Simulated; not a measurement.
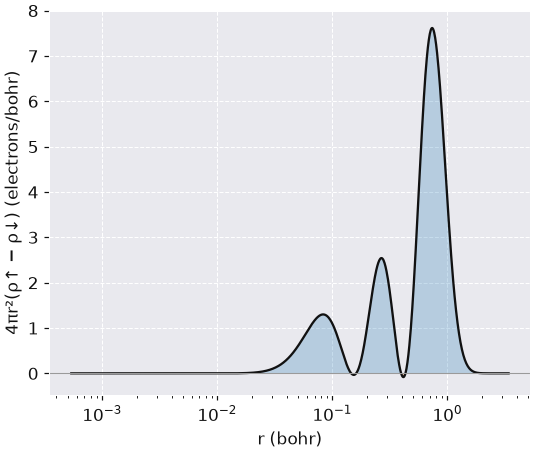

The Np²¹⁺ ion; electrons: [Xe] 4f14 5d4 (high spin). Computed with the in-house radial solver: scalar-relativistic Kohn-Sham, r2SCAN, spin-polarised, spherical densities, finite nucleus.

The plot shows the radial spin density.

Describe it and give its main numbers.

The curve integrates to 4 unpaired electrons, held by 5d (+4). Its largest value, 7.62 electrons/bohr, lies near r = 0.74 bohr. Regions of the opposite sign hold 0.0023 electrons in all, from the polarisation of filled shells.

The run behind this took 0.21 s of wall time on one thread (processor not recorded).
